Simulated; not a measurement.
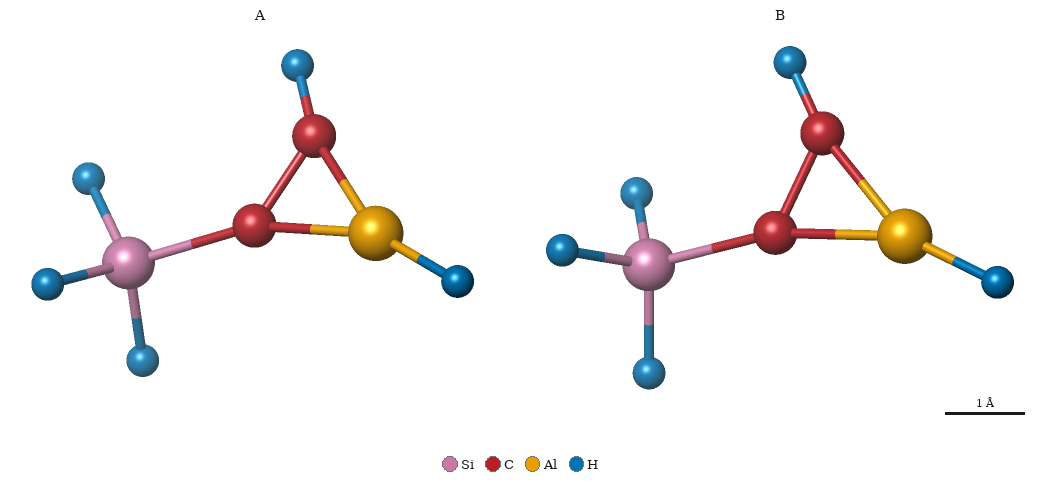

Two geometries of C₂H₅AlSi, drawn at one scale. One is the start of a relaxation, the other its converged end. A ball-and-stick model, seen at a tilt.

These are results of an electronic-structure code, RKS B3LYP-D4/def2-SVP, not measurements. (no spin polarisation; force threshold 0.015 eV/Å; at most 40 steps)

Which one is relaxed?

Structure A is the relaxed one. The run was meant to prepare an end point of a later path (torsion) calculation, from a guessed geometry; whether the relaxed structure still is that end point isn't judged here. The atom that moves furthest after the best rigid fit is an H atom (0.51 Å). Largest moves by element: H 0.51 Å, C 0.25 Å, Al 0.13 Å, Si 0.07 Å. Among the contacts that change: Al–C 1.936 → 1.883 Å, Al–C 1.913 → 1.861 Å, C–C 1.409 → 1.379 Å, H–Si 1.467 → 1.497 Å. Among the angles between lasting bonds that change: Si–C–C 126.4° → 131.8°, Si–C–Al 166.0° → 160.6°, C–C–H 124.0° → 127.2°. Among other motions, torsion angles change about C–Si by about 30°. After 10 accepted moves (11 points after the start) the energy has fallen by 3.04 kcal/mol. Largest force component: 1.7 eV/Å at the start, 0.0078 eV/Å at the end. The line search rejected the trial step at point 3 of the run, counted from 0. The run took 43 s on 1 thread of Intel(R) Xeon(R) Processor @ 2.70GHz, on a shared host, peak memory 0.18 GiB.
